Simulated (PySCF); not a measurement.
C6H12O: spin–spin coupling calculation

System: C6H12O, SMILES C=COCCCC.
Method: B3LYP/pcSseg-1 H:pcJ-1 indirect spin-spin coupling, non-relativistic, gas phase (PySCF 2.14.0).

The geometry comes from this level: PBE0-D3(BJ)/def2-SVP.

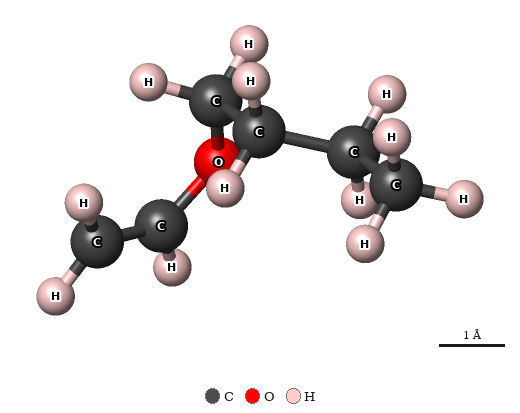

The structure as given in the input (ball-and-stick view, seen at a tilt).

The input:
```
{"job": {"xc": "B3LYP", "basis": {"default": "pcSseg-1", "H": "pcJ-1"}, "nuclei": ["H", "F", "P", "Si", "B"], "kind": "j"}, "charge": 0, "multiplicity": 1}
C     -2.661149     0.116319     0.166102
C     -2.224311    -1.122005    -0.093716
O     -1.037766    -1.517088    -0.580800
C     -0.059326    -0.540136    -0.874121
C      0.718131    -0.097161     0.353298
C      1.467593    -1.233092     1.035783
C      2.215514    -0.790283     2.282364
H     -3.677270     0.242245     0.540264
H     -2.059659     1.015168     0.024304
H     -2.865314    -1.992928     0.075507
H     -0.528537     0.320529    -1.382943
H      0.619603    -1.021820    -1.594977
H      1.427167     0.688869     0.038455
H      0.031924     0.379337     1.073481
H      0.748692    -2.029366     1.289954
H      2.173435    -1.684725     0.315689
H      2.748001    -1.629456     2.754682
H      1.525984    -0.370428     3.032367
H      2.960492    -0.012078     2.049688
```

The first line tells a small driver script what to run in PySCF; the rest is the geometry in Å.

Launch command:
```bash
OMP_NUM_THREADS=1 python <driver script> task.json out
```

What the program printed:
```
coarse grid: 15048 points
cycle   1  E = -310.8879220124  dE =  5.911e-01  |g| = 6.499e-01  |ddm| = 3.222e+00
cycle   2  E = -310.8182131067  dE =  6.971e-02  |g| = 8.885e-01  |ddm| = 1.175e+00
cycle   3  E = -310.9771045796  dE = -1.589e-01  |g| = 1.330e-01  |ddm| = 7.385e-01
cycle   4  E = -310.9799331629  dE = -2.829e-03  |g| = 5.451e-02  |ddm| = 1.213e-01
cycle   5  E = -310.9805546726  dE = -6.215e-04  |g| = 1.693e-02  |ddm| = 5.221e-02
cycle   6  E = -310.9806229297  dE = -6.826e-05  |g| = 5.076e-03  |ddm| = 1.667e-02
cycle   7  E = -310.9806289819  dE = -6.052e-06  |g| = 8.249e-04  |ddm| = 4.082e-03
final grid: 142920 points
cycle   8  E = -311.0491360868  dE = -5.233e-05  |g| = 7.561e-03  |ddm| = 2.456e-02
cycle   9  E = -311.0491254883  dE =  1.060e-05  |g| = 1.036e-02  |ddm| = 1.240e-02
cycle  10  E = -311.0491491429  dE = -2.365e-05  |g| = 1.587e-03  |ddm| = 7.549e-03
cycle  11  E = -311.0491496400  dE = -4.971e-07  |g| = 3.034e-04  |ddm| = 1.489e-03
cycle  12  E = -311.0491496574  dE = -1.741e-08  |g| = 1.416e-04  |ddm| = 3.347e-04
cycle  13  E = -311.0491496622  dE = -4.821e-09  |g| = 2.947e-05  |ddm| = 1.131e-04
cycle  14  E = -311.0491496624  dE = -1.858e-10  |g| = 8.276e-06  |ddm| = 2.545e-05
```

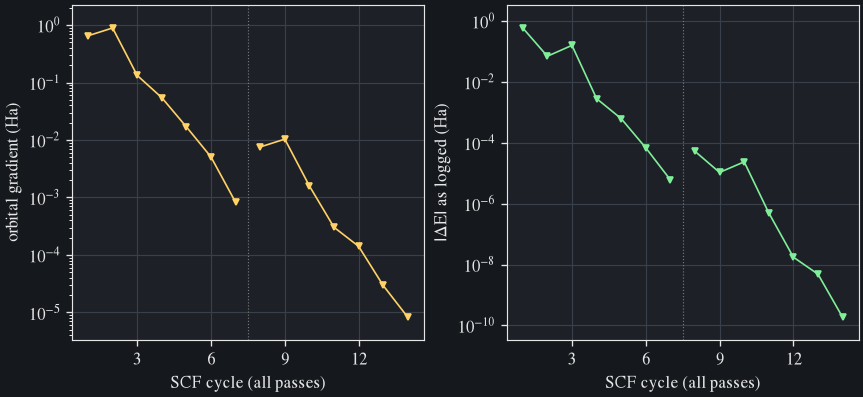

Convergence of the self-consistent field: orbital gradient and size of the energy change against the SCF cycle. The dotted line marks the change from a coarse to the final integration grid. The first 7 cycles use a coarse grid, the final grid takes over at cycle 8, and the field converges after 14 cycles in all.

```
converged SCF energy = -311.0491496624

Indirect spin-spin couplings (Hz)
  i      j    bonds     total        FC       PSO       DSO        SD
  7 H    8 H    2     -2.245    -2.235     3.282    -3.291         -
  7 H    9 H    3      8.311     8.666     0.110    -0.465         -
  7 H   10 H    5     -0.486    -0.294     0.846    -1.038         -
  7 H   11 H    5     -0.560    -0.246     1.344    -1.658         -
  8 H    9 H    3     15.718    16.517     2.327    -3.126         -
  8 H   10 H    5     -0.340    -0.778    -2.345     2.783         -
  8 H   11 H    5     -0.436    -0.227     0.951    -1.160         -
  8 H   12 H    6      0.326     0.291    -0.237     0.272         -
  8 H   13 H    6      0.387    -0.018    -2.083     2.487         -
  9 H   10 H    4     -1.186    -0.797     1.551    -1.939         -
  9 H   11 H    4     -0.499    -0.212     1.647    -1.933         -
  9 H   12 H    5      0.283     0.543     1.320    -1.581         -
  9 H   15 H    6     -0.154    -0.009     0.722    -0.867         -
 10 H   11 H    2    -13.643   -13.563     1.685    -1.765         -
 10 H   12 H    3      2.793     2.773    -0.069     0.089         -
 10 H   13 H    3      3.793     3.841     0.064    -0.112         -
 10 H   14 H    4     -0.873    -0.611     1.346    -1.609         -
 10 H   15 H    4     -0.445    -0.233     1.120    -1.333         -
 10 H   16 H    5      0.278     0.438     1.031    -1.191         -
 10 H   17 H    5     -0.192    -0.080     0.716    -0.828         -
 11 H   12 H    3      2.070     2.107     0.223    -0.260         -
 11 H   13 H    3     14.504    14.916     2.228    -2.639         -
 11 H   14 H    4     -0.375    -0.287     0.165    -0.253         -
 11 H   16 H    5     -0.228    -0.120     0.682    -0.789         -
 12 H   13 H    2    -15.630   -15.692     1.693    -1.631         -
 12 H   14 H    3     15.038    15.424     2.264    -2.650         -
 12 H   15 H    3      4.567     4.631     0.217    -0.281         -
 12 H   16 H    4     -0.553    -0.325     1.224    -1.452         -
 12 H   17 H    4     -0.371    -0.244     0.401    -0.528         -
 13 H   14 H    3      4.022     4.076     0.134    -0.188         -
 13 H   15 H    3     14.179    14.557     2.237    -2.615         -
 13 H   16 H    4     -0.461    -0.247     1.171    -1.386         -
 13 H   18 H    4     -0.311    -0.220     0.231    -0.322         -
 14 H   15 H    2    -15.050   -15.079     1.733    -1.703         -
 14 H   16 H    3      3.897     4.007     0.308    -0.418         -
 14 H   17 H    3      4.335     4.441     0.333    -0.439         -
 14 H   18 H    3     16.818    17.221     2.332    -2.734         -
 15 H   16 H    3      3.687     3.813     0.338    -0.464         -
 15 H   17 H    3     16.225    16.640     2.357    -2.772         -
 15 H   18 H    3      4.289     4.421     0.417    -0.549         -
 16 H   17 H    2    -14.438   -14.289     2.413    -2.562         -
 16 H   18 H    2    -14.177   -14.026     2.428    -2.579         -
 17 H   18 H    2    -13.796   -13.668     2.332    -2.460         -
```

Summary:

| quantity | value |
| --- | --- |
| outcome | converged |
| total energy | −311.049150 hartree |
| HOMO | −6.34 eV |
| LUMO | 0.67 eV |
| dipole moment | 0.94 D |
| hardware | 1 CPU thread, shared host |
| wall time | 42 s |
| peak memory | 1.1 GiB |

Hardware: one thread of Arm Neoverse V1. The machine was shared with other jobs.
